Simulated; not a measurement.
BH₂ClOF₂: frequency calculation

- system: BH₂ClOF₂
- method: RKS r2SCAN-D4/def2-SVP

It belongs to a series of runs on one base structure; here: vibrations at the highest image of the band. Figures and captions count atoms from 1; the log counts them from 0 in places.

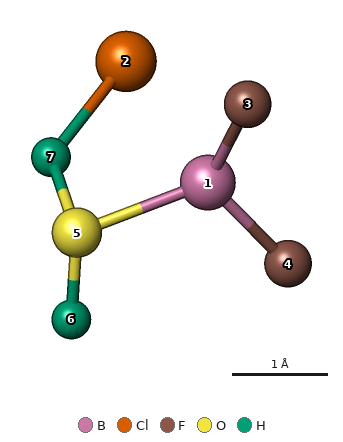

*The input geometry (ball-and-stick view, seen at a tilt; atoms are numbered from 1 in the order of the input).*

## Input file
```yaml
crystal:
  periodic: [false, false, false]
  atoms:
    - { symbol: B, position_ang: [0.05224, -0.303393, -0.059085] }
    - { symbol: Cl, position_ang: [-0.039361, 0.177987, 2.102461] }
    - { symbol: F, position_ang: [1.172472, 0.233759, -0.508658] }
    - { symbol: F, position_ang: [-1.118045, 0.028099, -0.598987] }
    - { symbol: O, position_ang: [0.157248, -1.725855, 0.361681] }
    - { symbol: H, position_ang: [-0.664182, -2.20079, 0.153849] }
    - { symbol: H, position_ang: [0.089127, -1.239405, 1.509441] }
basis:
  gaussian: { orbitals: def2-SVP }
hamiltonian:
  xc: r2scan
  dispersion: d4
phonons: {}
```

Run on 2 threads of Intel Xeon @ 2.50GHz (Skylake/Cascade Lake), 64 GiB of memory available, shared host.

Run as:
```bash
dft run input.yaml --threads 2 --pin off --max-ram 3072MiB --backend cpu --events-out ev --progress --plain --runs-dir out
```

## What the program printed
```
Engine: dft, x86_64-unknown-linux-gnu
Functional definition: r2SCAN
  parameter k0 = 0.174
  parameter k1 = 0.065
  parameter a1 = 4.9479
  exchange = r2scan_x(k0 = k0, k1 = k1, a1 = a1)
  correlation = r2scan_c
904 factors; their error is unknown
mean field evaluation 1: about -20697.7179 eV, gradient 5.2e1 eV
mean field evaluation 2: about -20690.7029 eV, gradient 8.2e1 eV
mean field evaluation 4: about -20701.8152 eV, gradient 2.7e0 eV
mean field evaluation 8: about -20701.8372 eV, gradient 4.6e-2 eV
mean field evaluation 16: about -20701.7941 eV, gradient 1.6e-5 eV
mean field -20701.79408864 eV, -760.7769005774 hartree, gradient 1.6e-5 eV, S^2 0.000000; 0 other end points of the search recorded, 0 dependent functions left out
the calculation of the forces begins
reference -20701.79409583 eV, -760.7769008418 hartree; 25, 25 occupied and 59, 59 virtual orbitals, 904 factors
these checks for a lower state are left out or cut short: stability, starts, cluster_reference, orbital_swaps, neighbouring_geometries, increment
904 factors; their error is unknown
mean field -20701.79387870 eV, -760.7768928624 hartree, gradient 2.2e-6 eV, S^2 0.000000; 0 other end points of the search recorded, 0 dependent functions left out
[... from here on the field's lines of each further geometry are left out, up to the last ...]
the calculation of the forces begins
reference -20701.79406018 eV, -760.7768995316 hartree; 25, 25 occupied and 59, 59 virtual orbitals, 904 factors
these checks for a lower state are left out or cut short: stability, starts, cluster_reference, orbital_swaps, neighbouring_geometries, increment
904 factors; their error is unknown
mean field -20701.79410003 eV, -760.7769009960 hartree, gradient 2.7e-6 eV, S^2 0.000000; 0 other end points of the search recorded, 0 dependent functions left out
the calculation of the forces begins
reference -20701.79410722 eV, -760.7769012604 hartree; 25, 25 occupied and 59, 59 virtual orbitals, 904 factors
WARN: phonons: modes at or below zero, which the zero-point energy, F, S and C_V leave out: 1, the lowest at -888.80 cm⁻¹. A minimum has none, and a first-order saddle one
Total energy: -20701.82283396 eV, -760.7779569486 hartree
Atom 0 at     0.052240    -0.303393    -0.059085 Å, force    -0.004411     0.021376    -0.019097 eV/Å
Atom 1 at    -0.039361     0.177987     2.102461 Å, force    -0.007576     0.018841     0.018651 eV/Å
Atom 2 at     1.172472     0.233759    -0.508658 Å, force     0.004321    -0.020004     0.008772 eV/Å
Atom 3 at    -1.118045     0.028099    -0.598987 Å, force    -0.000727    -0.012754     0.001106 eV/Å
Atom 4 at     0.157248    -1.725855     0.361681 Å, force    -0.001323     0.024097    -0.008870 eV/Å
Atom 5 at    -0.664182    -2.200790     0.153849 Å, force    -0.002003    -0.001315     0.008497 eV/Å
Atom 6 at     0.089127    -1.239405     1.509441 Å, force     0.011719    -0.030242    -0.009058 eV/Å
Dipole moment:    -0.261972    -0.642586    -0.057794 e Å
Vibrations: -888.80 206.33 249.28 360.97 415.01 456.81 538.23 651.46 897.41 965.59 1139.49 1248.54 1467.29 1578.87 3785.01 cm⁻¹, zero-point energy 0.865428 eV
```

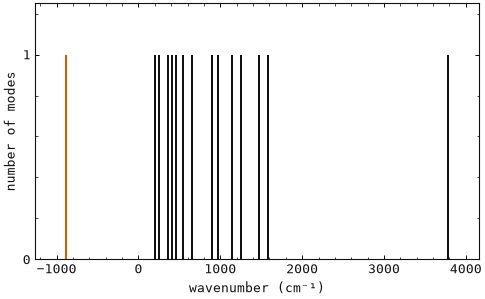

*Harmonic vibrational wavenumbers from the force constants; neighbouring modes closer than 21 cm⁻¹ are counted in one stick, and imaginary ones are drawn at negative wavenumbers.*

15 modes from 889i to 3785 cm⁻¹, 1 imaginary beyond 8i (889i cm⁻¹): a first-order saddle point, if the geometry is stationary.

## Summary

```json
{"quantity": "outcome", "value": "converged"}
{"quantity": "total energy", "value": "−20701.8228 eV"}
{"quantity": "mean-field energy", "value": "−20701.7941 eV"}
{"quantity": "largest force (length of the vector)", "value": "0.034 eV/Å"}
{"quantity": "wall time", "value": "53 s (CPU time 1.7 min)"}
{"quantity": "peak memory", "value": "0.15 GiB"}
```
